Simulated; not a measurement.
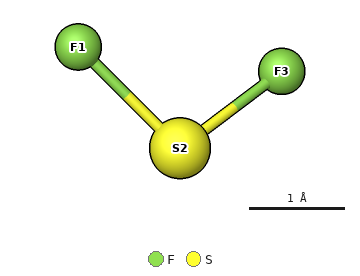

The structure (ball-and-stick view, seen at a tilt; atoms are numbered from 1 in the order of the input).

**Single-point calculation, with input and output: SF2 (charge +1)**

SF2 (sulfur difluoride), charge +1, multiplicity 2, computed with r2SCAN/def2-TZVPP, UKS.

The geometry was optimised with wB97X-V/def2-SVP.

**Input**
```yaml
crystal:
  periodic: [false, false, false]
  atoms:
    - {symbol: F, position_ang: [0.418151, 1.103112, 0.351881]}
    - {symbol: S, position_ang: [-0.562147, 0.118156, -0.294385]}
    - {symbol: F, position_ang: [0.143986, -1.221257, -0.057496]}
basis:
  gaussian: {orbitals: def2-TZVPP}
total_charge: 1
magnetization: {spin_polarized: true, initial_magnetization: 1}
hamiltonian: {xc: {name: r2SCAN}}
```

Machine: 1 thread of Arm Neoverse V1, 24 GiB of memory available, shared host.

Launched with:
```bash
dft run input.yaml --threads 1 --pin off --max-ram 3480MiB --events-out events.jsonl --progress --plain --runs-dir runs
```

**Output**
```
Functional definition: r2SCAN
  name "r2SCAN"
  parameter k0 = 0.174
  parameter k1 = 0.065
  parameter a1 = 4.9479
  exchange = r2scan_x(k0 = k0, k1 = k1, a1 = a1)
  correlation = r2scan_c
596 factors; their error is unknown
mean field evaluation 1: about -16246.4442 eV, gradient 6.4e1 eV
mean field evaluation 2: about -16171.3862 eV, gradient 1.6e2 eV
mean field evaluation 4: about -16257.7127 eV, gradient 4.7e0 eV
mean field evaluation 8: about -16257.7910 eV, gradient 7.5e-2 eV
mean field evaluation 16: about -16257.7848 eV, gradient 1.1e-5 eV
mean field -16257.78477989 eV, -597.4625707387 hartree, gradient 1.2e-5 eV, S^2 0.757630; 0 other end points of the search recorded, 0 dependent functions left out
reference -16257.78478602 eV, -597.4625709639 hartree; 17, 16 occupied and 87, 88 virtual orbitals, 596 factors
Total energy: -16257.78478602 eV, -597.4625709639 hartree
```

**Summary**

```tsv
quantity	value
outcome	converged
total energy	−597.462571 hartree
basis functions	104
⟨S²⟩	0.758
SCF solution under orbital rotations	stable
wall time	4.5 s
peak memory	0.17 GiB
```
